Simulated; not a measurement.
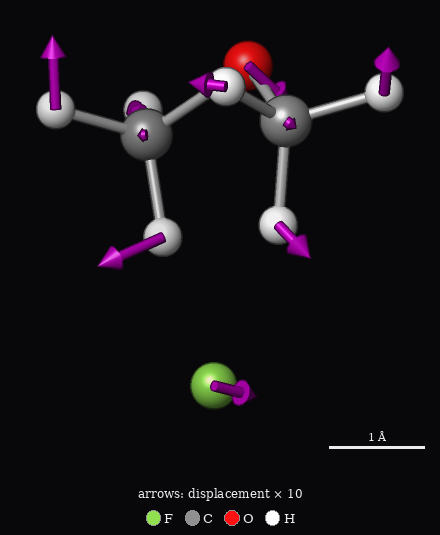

This is a relaxation of C2H6FO (charge −1) (coarse preliminary run). The starting structure is drawn; purple arrows show the displacements, 10 times their true length. The two geometries are superimposed by the best rigid fit.

A ball-and-stick model, seen from a free direction.

Level of theory: RKS PBE-D4/def2-SVPD. (force threshold 0.03 eV/Å; at most 250 steps)

Describe the change and its energy.

Answer. The largest move after the best rigid fit is that of an H atom, 0.082 Å. Largest moves by element: H 0.082 Å, O 0.069 Å, F 0.062 Å, C 0.014 Å. Among the contacts that change: C–H 1.101 → 1.126 Å, C–H 1.091 → 1.110 Å, C–O 1.417 → 1.427 Å. The energy falls by 0.057 eV in 4 geometry steps. The largest force component goes from 0.75 to 0.02 eV/Å.

Time and hardware: the run behind this (10 atoms in its input) took 6.5 s of wall time on 4 threads of Arm Neoverse V2. The host was shared with other jobs. The program was a development build.
